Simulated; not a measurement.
# Offsets and T(E) for SrO/LiCl, part 3 of 6

Aim: the band alignment of SrO/LiCl and what a thin layer of the second crystal passes. The lead is SrO rock salt(001) and the layer set into it LiCl rock salt(001), on a common net of side 3.642 Å (-0.9 % and +0.0 % against typed lattice constants near PBE's). Layer spacings come from each crystal relaxed along the normal on that net, and the joins take the mean spacing. The first steps treat the bulk crystals alone. LDA has lattice constants of its own, so the true strain differs.

LDA DFT, plane waves, PAW files (the session's first sound run).

So far. Step 3 (The bulk crystal and its band edges, strain 0.0001 …): The searched edges give 6.20 eV, as on the mesh. Step 5 (Band edges, strain -0.0095, crystal SrO rock salt(001)): The searched edges give 3.01 eV, as on the mesh.

## 6. T(E) of the stack, stack SrO 7 / LiCl 2, barrier thickness 4.9 Å

This step: LDA DFT, plane waves, PAW files; ballistic transmission by layer matching, the first crystal as both leads.

System of this step: SrO (7) / LiCl (2). The cell holds 18 atoms: 7 O, 7 Sr, 2 Cl and 2 Li. Cell: a = 3.642 Å, b = 3.642 Å, c = 22.586 Å, α = 85.4°, β = 85.4°, γ = 90.0°. Regions: 0: SrO, 14 atoms (7 O and 7 Sr); 1: LiCl, 4 atoms (2 Cl and 2 Li). The structure's axis is c.

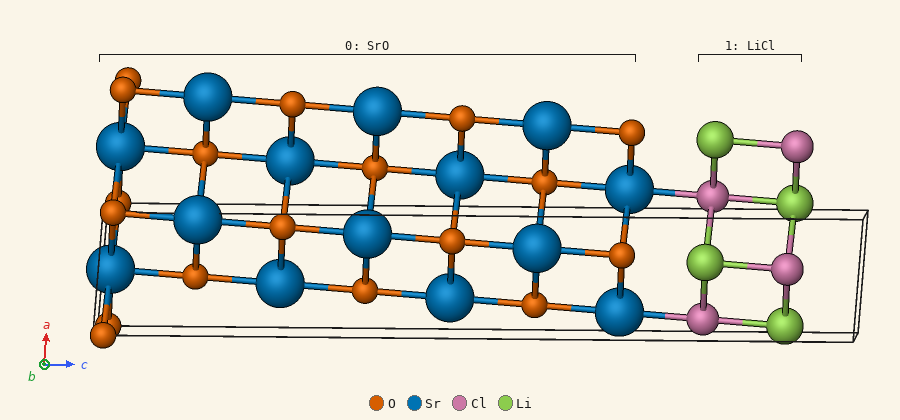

The cell of this step (oxygen orange, strontium blue, chlorine pink, lithium green). 2×1×1 cells are drawn. Some periodic images of atoms are drawn too.

The layer is set into the first crystal, whose middle serves as both leads. T(E) is solved over a window about the lead's gap, at the wavevectors (0, 0).

Contents of input.yaml:

```yaml
crystal:
  lattice:
    - [3.642, 0.0, 0.0]
    - [0.0, 3.642, 0.0]
    - [1.821, 1.821, 22.4388708861]
  atoms:
    - { symbol: O, position: [0.0, 0.0, 0.0] }
    - { symbol: Sr, position: [0.5, 0.5, 0.0] }
    - { symbol: O, position: [0.4440368296, 0.4440368296, 0.1119263408] }
    - { symbol: Sr, position: [-0.0559631704, -0.0559631704, 0.1119263408] }
    - { symbol: O, position: [-0.1119263408, -0.1119263408, 0.2238526817] }
    - { symbol: Sr, position: [0.3880736592, 0.3880736592, 0.2238526817] }
    - { symbol: O, position: [0.3321104888, 0.3321104888, 0.3357790225] }
    - { symbol: Sr, position: [-0.1678895112, -0.1678895112, 0.3357790225] }
    - { symbol: O, position: [-0.2238526817, -0.2238526817, 0.4477053633] }
    - { symbol: Sr, position: [0.2761473183, 0.2761473183, 0.4477053633] }
    - { symbol: O, position: [0.2201841479, 0.2201841479, 0.5596317042] }
    - { symbol: Sr, position: [-0.2798158521, -0.2798158521, 0.5596317042] }
    - { symbol: O, position: [-0.3357790225, -0.3357790225, 0.671558045] }
    - { symbol: Sr, position: [0.1642209775, 0.1642209775, 0.671558045] }
    - { symbol: Cl, position: [0.1091749405, 0.1091749405, 0.781650119] }
    - { symbol: Li, position: [-0.3908250595, -0.3908250595, 0.781650119] }
    - { symbol: Cl, position: [-0.444953963, -0.444953963, 0.889907926] }
    - { symbol: Li, position: [0.055046037, 0.055046037, 0.889907926] }
kpoints:
  mp_grid: { grid: [8, 8, 1] }
scf:
  occupations: { method: fixed }
  max_iter: 120
hamiltonian:
  xc: lda
output:
  eigenvalues: true
  transmission:
    leads: [[6, 8]]
    kpoints: [[0.0, 0.0]]
    e_range: [-1.5, 5.0]
    de: 0.08
  write_potential: true
  write_density: true
  volumetric_format: npy
```

On the command line:

```console
> dft run input.yaml --threads 4 --pin off --max-ram 10240MiB --backend cpu --events-out ev --progress --plain --runs-dir out
```

Numbers of over 12 decimals in the logs are rounded to 6 here.

The program printed:

```text
Warning: crystal.symmetry: narrowed to the stabiliser of the k-point mesh — unitary ops 16 → 4; excluded 12 operations that carry a point of the 8×8×1 mesh (shift [0, 0, 0]) off the mesh (the run samples exactly the mesh kpoints.mp_grid names, as under crystal.symmetry.detect: false, and its converged state has the mesh's symmetry, not the crystal's; ε∞, the Born charges and the force constants of a linear response (`dielectric:` by the response, `phonons.method: dfpt`) are averaged over those of the crystal's operations that the state keeps within a tolerance, where `mesh_tensors`, `unaveraged_element` or `gamma_mean_max_change_ev_ang2` stands beside them; [rest of the remark cut]
[...]
Crystal: 18 atoms, lattice volume = 297.633 Å³
Basis set: ecut = 420 eV, 5783 PW (Γ)
Bands: 84, of which v1, the nominal top of the filled ones, is band 66 counted from 1 (65 counted from 0)
Symmetry: 4 space group operations
k-points: 21 of 64
[...]
SCF iter   1: F=—  HF=-30517.420612 eV  |F-HF|=—  |Δ(HF+E_count)|=         —  Δρ=1.53e-2  dr2=7.52e-1  ethr=1.77e-3  ⟨swp⟩=6.4  Hψ=7194  notcnv=0  defer=320
[...]
SCF iter   9: F=-30517.257297 eV  HF=-30517.257297 eV  |F-HF|=1.28e-9  |Δ(HF+E_count)|=   1.87e-7  Δρ=2.23e-6  dr2=1.11e-8  ethr=7.58e-11  ⟨swp⟩=16.0  Hψ=11211  notcnv=0
SCF 1 converged in 9 iterations: F = -30517.257297 eV  dr2 = 1.11e-8
[...]
transmission: 5 of 42 steps passed
transmission: 13 of 42 steps passed
[...]
transmission: 42 of 42 steps passed
SCF converged after 9 iterations
Free energy (F): -30517.257297 eV
[...]
Internal energy: -30517.257297 eV  (E = F + TS)
E sigma→0 (E₀):  -30517.257297 eV
Fermi energy:    7.044175 eV
[...]
--- Band table (eV; the first three rows and the last of 21) ---
  k-point 0: bands = [... 62 lower, 7.0385, 7.0385, 7.0442, 7.0442, 10.1604, 10.3814, 10.7562, 10.8377, ... 14 higher]
  k-point 1: bands = [... 62 lower, 6.7591, 6.8743, 6.8783, 6.8993, 10.5894, 10.7990, 11.1450, 11.2570, ... 14 higher]
  k-point 2: bands = [... 62 lower, 6.5121, 6.5223, 6.5672, 6.7908, 11.6578, 11.7268, 11.7759, 11.9112, ... 14 higher]
  k-point 20: bands = [... 62 lower, 6.8582, 6.8834, 6.9000, 6.9091, 10.3467, 10.3983, 10.8011, 10.9896, ... 14 higher]
--- Transmission ---
  basis      : 121 plane waves across, 42 finite elements along
  points     : 1, as listed
  energies   : 82 from -1.500000 to 4.980000 eV about the Fermi level, 0.080000 eV apart; the leads are filled to 1.558130 eV, and channels, transmission and decay are at 1.540000 eV
  crystal 0  : O1Sr1, at the sites [6, 8], period 2.5115 Å, over 17.58 Å; its Hamiltonian steps by up to 0.9 meV
    offset         : up to 0.0000 Å between an atom of the period and one for which it stands
    channels       : 0.000000e0 a spin
    conductance    : none, the energies end too early or step too widely for 300 K: set another output.transmission.e_range or a lower de, or, where they end at an eighth of basis.ecutwfc, a higher one
    slowest decay  : 0.2593 /Å at (0.0000, 0.0000)
  junction   : crystal 0 to crystal 0, 8.57 to 28.49 Å
    transmission   : 0.000000e0 a spin
[...]
```

The job ended after 15 s (4 threads of Arm Neoverse V1, shared host; peak memory 1 GiB; 57 s of CPU time).

Numbers from this step:

```
free energy                                     : -30517.2573 eV
Fermi energy                                    : 7.044 eV
gap on the k-mesh                               : 3.116 eV
potential step in the lower lead                : 0.9 meV
slowest decay in the lead, at its filling level : 0.2593 Å⁻¹
```

One spin. The transmission, mean over the listed wavevectors by energy, zero at the highest filled level on the SCF mesh:

```tsv
energy (eV)	transmission, mean over the listed wavevectors
-1.500	0
-1.020	0.0211
-0.460	0.0335
0.020	1.2e-4
0.500	0
0.980	0
1.460	0
2.020	0
2.500	0
2.980	0
3.460	0.00457
4.020	0.876
4.180	1.03
4.500	0.679
```

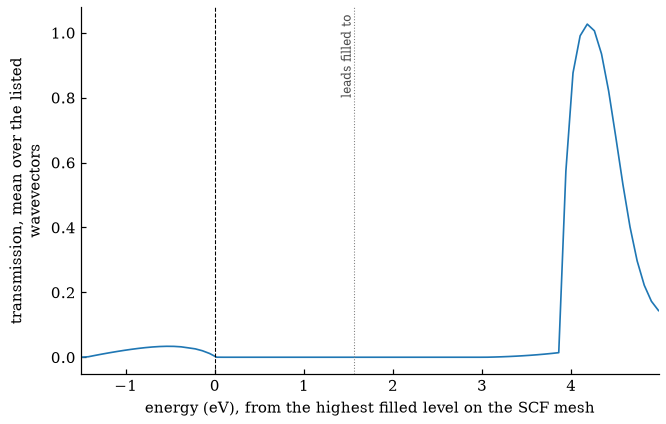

Transmission, mean over the listed wavevectors, plotted against energy.

Lower lead, k parallel (0, 0); values up to 1.5 1/Å, a degenerate pair printed once or twice; energies at which all values exceed this have no row. The Im kz of the slowest decaying states by energy, zero at the highest filled level on the SCF mesh:

```tsv
energy (eV)	decay 1 (Å⁻¹)	decay 2 (Å⁻¹)	decay 3 (Å⁻¹)	decay 4 (Å⁻¹)
-1.500	0.0846	0.820	1.15	1.42
-1.020	0.708	1.09	1.37	-
-0.460	0.462	0.462	1.02	1.31
0.020	0.201	0.276	0.276	0.439
0.500	0.177	0.298	0.490	0.681
0.980	0.229	0.357	0.550	0.782
1.460	0.256	0.398	0.572	0.690
2.020	0.268	0.432	0.557	0.574
2.500	0.262	0.406	0.453	0.564
2.980	0.132	0.239	0.469	0.544
3.460	0.185	0.480	0.516	0.772
4.020	0.472	0.488	0.680	0.952
4.500	0.424	0.491	0.607	0.954
```

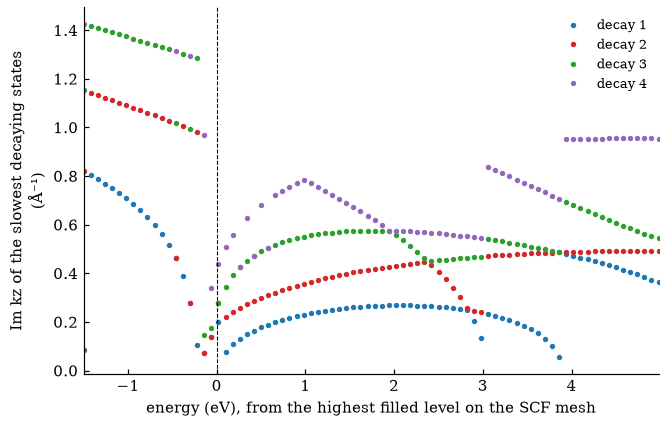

Im kz of the slowest decaying states against energy.

Lower lead, k parallel (0, 0). The Re kz of states that move upwards by energy, zero at the highest filled level on the SCF mesh:

```tsv
energy (eV)	channel 1 (Å⁻¹)	channel 2 (Å⁻¹)	channel 3 (Å⁻¹)	channel 4 = channel 5 (Å⁻¹)
-1.500	-	-	-	-
-1.020	-0.369	0.881	-	-
-0.460	-0.215	1.10	-	-
0.020	-0.00738	-	-	-
0.500	-	-	-	-
0.980	-	-	-	-
1.460	-	-	-	-
2.020	-	-	-	-
2.500	-	-	-	-
2.980	-	-	-	-
3.460	-0.885	-	-	-
4.020	-0.688	0.116	-	-
4.500	-0.556	0.281	-	-
```

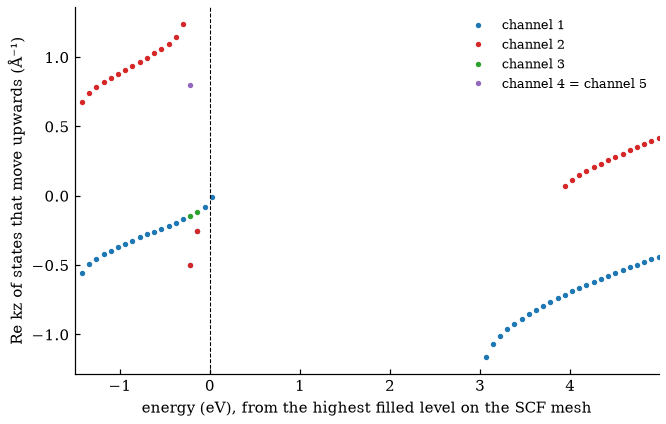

Re kz of states that move upwards, plotted against energy.

At the listed wavevectors the lead's channels close after +0.02 eV and open again at +3.06 eV (grid energies). At +3.26 eV, 0.2 eV over the upper of these grid energies, the mean transmission is 0.0018, and at -0.18 eV it is 0.023. In the worse lead the potential repeats within 0.9 meV, which the program lets pass.

## 7. T(E) of the stack, stack SrO 7 / LiCl 3, barrier thickness 7.33 Å

System of this step: SrO (7) / LiCl (3). The cell holds 20 atoms: 7 O, 7 Sr, 3 Cl and 3 Li. Cell: a = 3.642 Å, b = 3.642 Å, c = 24.868 Å, α = 90.0°, β = 90.0°, γ = 90.0°. Regions: 0: SrO, 14 atoms (7 O and 7 Sr); 1: LiCl, 6 atoms (3 Cl and 3 Li). The structure's axis is c.

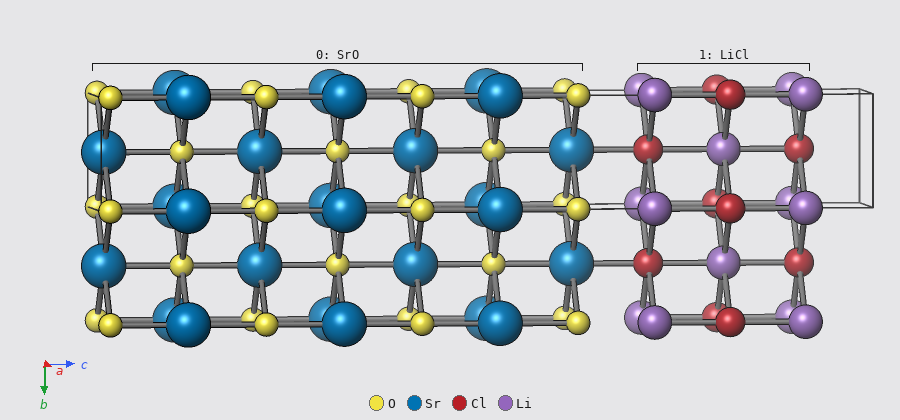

The cell of this step (oxygen yellow, strontium blue, chlorine red, lithium purple). 1×2×1 cells are drawn. Some periodic images of atoms are drawn too.

A thicker layer on the same net, with the same lead.

Contents of input.yaml:

```yaml
crystal:
  lattice:
    - [3.642, 0.0, 0.0]
    - [0.0, 3.642, 0.0]
    - [0.0, 0.0, 24.8680538417]
  atoms:
    - { symbol: O, position: [0.0, 0.0, 0.0] }
    - { symbol: Sr, position: [0.5, 0.5, 0.0] }
    - { symbol: O, position: [0.5, 0.5, 0.1009930542] }
    - { symbol: Sr, position: [0.0, 0.0, 0.1009930542] }
    - { symbol: O, position: [0.0, 0.0, 0.2019861085] }
    - { symbol: Sr, position: [0.5, 0.5, 0.2019861085] }
    - { symbol: O, position: [0.5, 0.5, 0.3029791627] }
    - { symbol: Sr, position: [0.0, 0.0, 0.3029791627] }
    - { symbol: O, position: [0.0, 0.0, 0.403972217] }
    - { symbol: Sr, position: [0.5, 0.5, 0.403972217] }
    - { symbol: O, position: [0.5, 0.5, 0.5049652712] }
    - { symbol: Sr, position: [0.0, 0.0, 0.5049652712] }
    - { symbol: O, position: [0.0, 0.0, 0.6059583255] }
    - { symbol: Sr, position: [0.5, 0.5, 0.6059583255] }
    - { symbol: Cl, position: [0.5, 0.5, 0.7052962893] }
    - { symbol: Li, position: [0.0, 0.0, 0.7052962893] }
    - { symbol: Cl, position: [0.0, 0.0, 0.8029791627] }
    - { symbol: Li, position: [0.5, 0.5, 0.8029791627] }
    - { symbol: Cl, position: [0.5, 0.5, 0.9006620362] }
    - { symbol: Li, position: [0.0, 0.0, 0.9006620362] }
kpoints:
  mp_grid: { grid: [8, 8, 1] }
scf:
  occupations: { method: fixed }
  max_iter: 120
hamiltonian:
  xc: lda
output:
  eigenvalues: true
  transmission:
    leads: [[6, 8]]
    kpoints: [[0.0, 0.0]]
    e_range: [-1.5, 5.0]
    de: 0.08
  write_potential: true
  write_density: true
  volumetric_format: npy
  elf: true
```

The program printed:

```text
[...]
Crystal: 20 atoms, lattice volume = 329.854 Å³
Basis set: ecut = 420 eV, 6403 PW (Γ)
Bands: 91, of which v1, the nominal top of the filled ones, is band 71 counted from 1 (70 counted from 0)
Symmetry: 16 space group operations
[...]
k-points: 15 of 64
[...]
SCF iter   1: F=—  HF=-31766.877011 eV  |F-HF|=—  |Δ(HF+E_count)|=         —  Δρ=1.46e-2  dr2=7.26e-1  ethr=1.77e-3  ⟨swp⟩=6.3  Hψ=5304  notcnv=0  defer=261
[...]
SCF iter   9: F=-31766.714418 eV  HF=-31766.714418 eV  |F-HF|=1.56e-9  |Δ(HF+E_count)|=   1.59e-7  Δρ=2.29e-6  dr2=1.63e-8  ethr=7.04e-11  ⟨swp⟩=15.8  Hψ=8726  notcnv=0
SCF 1 converged in 9 iterations: F = -31766.714418 eV  dr2 = 1.63e-8
[...]
transmission: 5 of 46 steps passed
transmission: 13 of 46 steps passed
[...]
transmission: 46 of 46 steps passed
SCF converged after 9 iterations
Free energy (F): -31766.714418 eV
[...]
Internal energy: -31766.714418 eV  (E = F + TS)
E sigma→0 (E₀):  -31766.714418 eV
Fermi energy:    6.789299 eV
[...]
--- Band table (eV; the first three rows and the last of 15) ---
  k-point 0: bands = [... 67 lower, 6.7847, 6.7847, 6.7893, 6.7893, 9.9053, 10.1334, 10.4866, 10.5636, ... 16 higher]
  k-point 1: bands = [... 67 lower, 6.5051, 6.6203, 6.6238, 6.6442, 10.3345, 10.5499, 10.8749, 10.9630, ... 16 higher]
  k-point 2: bands = [... 67 lower, 6.2563, 6.2579, 6.3121, 6.5409, 11.3719, 11.4473, 11.4724, 11.6507, ... 16 higher]
  k-point 14: bands = [... 67 lower, 6.5996, 6.6293, 6.6517, 6.6517, 10.1120, 10.1120, 10.6778, 10.6778, ... 16 higher]
--- Transmission ---
  basis      : 121 plane waves across, 46 finite elements along
  points     : 1, as listed
[...]
channels       : 0.000000e0 a spin
[...]
slowest decay  : 0.2593 /Å at (0.0000, 0.0000)
  junction   : crystal 0 to crystal 0, 8.57 to 30.92 Å
    transmission   : 0.000000e0 a spin
[...]
```

It took 14 s on 4 threads; peak memory 1 GiB; 55 s of CPU time.

This step gave:

```yaml
free_energy: -31766.7144 eV
fermi_energy: 6.789 eV
potential_step_in_the_lower_lead: 1 meV
```

One spin. The transmission, mean over the listed wavevectors by energy, zero at the highest filled level on the SCF mesh:

```tsv
energy (eV)	transmission, mean over the listed wavevectors
-1.500	0
-1.020	0.00200
-0.460	0.00276
0.020	2.1e-5
0.500	0
0.980	0
1.460	0
2.020	0
2.500	0
2.980	0
3.460	1.6e-4
4.020	0.978
4.100	0.992
4.500	0.620
```

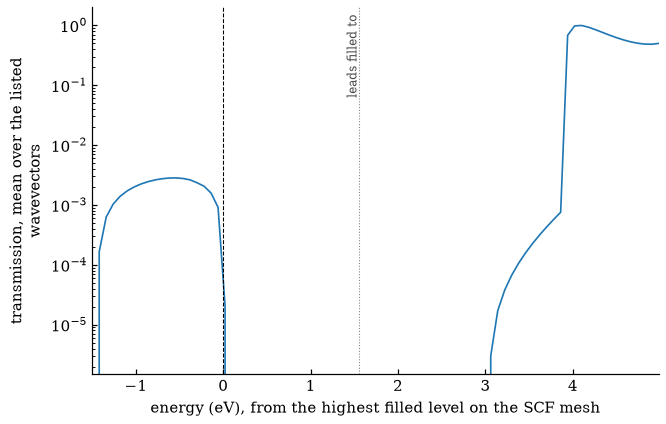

Transmission, mean over the listed wavevectors against energy.

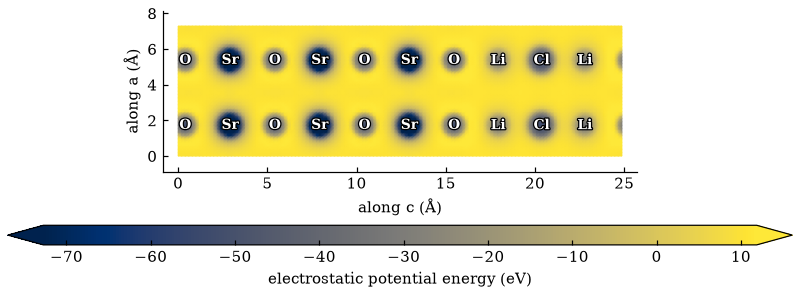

Electrostatic potential energy in the ca plane at fractional y = 0.000, with atoms of O and Sr and Li and Cl within 0.2 Å of it. With pseudopotentials it is smooth inside the atoms' cores, unlike the true potential. The map starts off the cell's origin, so that atoms lie inside it.

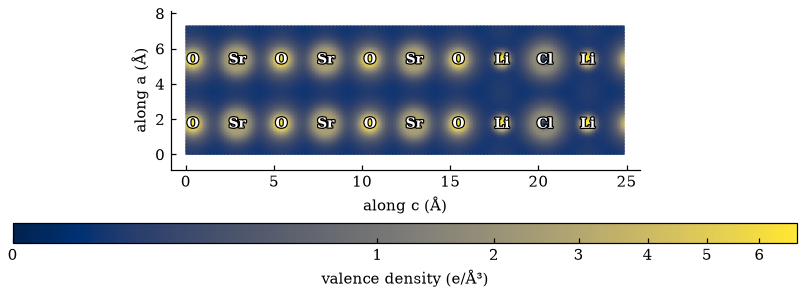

Valence density in the ca plane at fractional y = 0.000, with atoms of O and Sr and Li and Cl within 0.2 Å of it. It is the smooth field of the valence electrons, not physical close to the nuclei. The map starts off the cell's origin, so that atoms lie inside it. The colour scale is stretched toward low values.

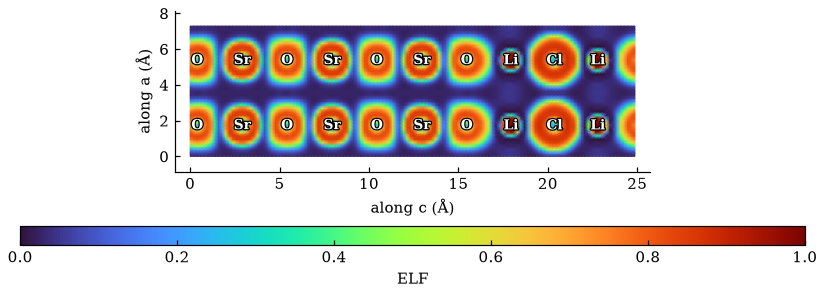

ELF in the ca plane at fractional y = 0.000, with atoms of O and Sr and Li and Cl within 0.2 Å of it. It is the smooth field of the valence electrons, not physical close to the nuclei. The map starts off the cell's origin, so that atoms lie inside it.

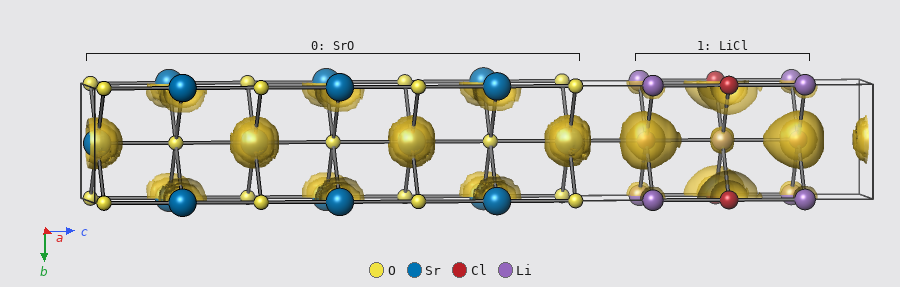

Surface of ELF = 0.85.

At the listed wavevectors the lead's channels close after +0.02 eV and open again at +3.06 eV (grid energies). At +3.26 eV, 0.2 eV over the upper of these grid energies, the mean transmission is 5.2e-5, and at -0.18 eV it is 0.0018. In the worse lead the potential repeats within 1 meV, which the program lets pass.

[end of part 3 of 6]

[Logs are printed without paths, hosts, clocks, repeated set-up lines and the standing remarks that a program may print on its own settings, such as how far it seeks lower states.]

[Hosts, paths, dates, database ids (printed as entryN), source tags and the programs' standing remarks are cut or masked in the printed files.]
